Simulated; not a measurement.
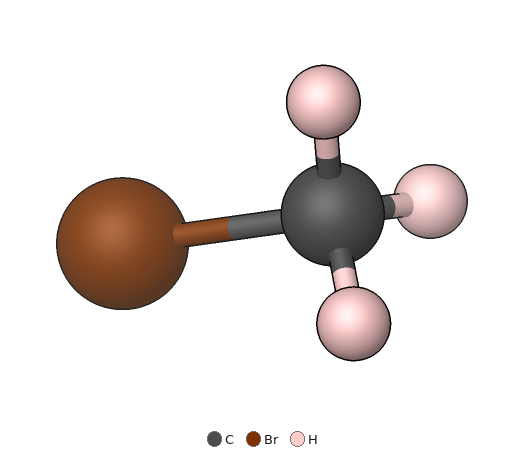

A ball-and-stick model of a molecule. Every bond is drawn as one stick, whatever its order.

The geometry was computed by an optimisation with PBE0-D4/def2-TZVP. No frequency run is at hand to confirm it as a minimum.

Question: Give the formula.

Answer: CH₃Br, 5 atoms: 1 carbon, 3 hydrogen and 1 bromine.

Question: Name functional groups in it.

Answer: Among them: C–Br bond.

Question: How many bonds of each kind are drawn?

Answer: 3 C–H, 1 C–Br.

Run time: the PBE0-D4/def2-TZVP relaxation behind this (5 atoms in its input) took 7 s (wall time) on 2 threads of Arm Neoverse V1. The host was shared, and the program was a development build.
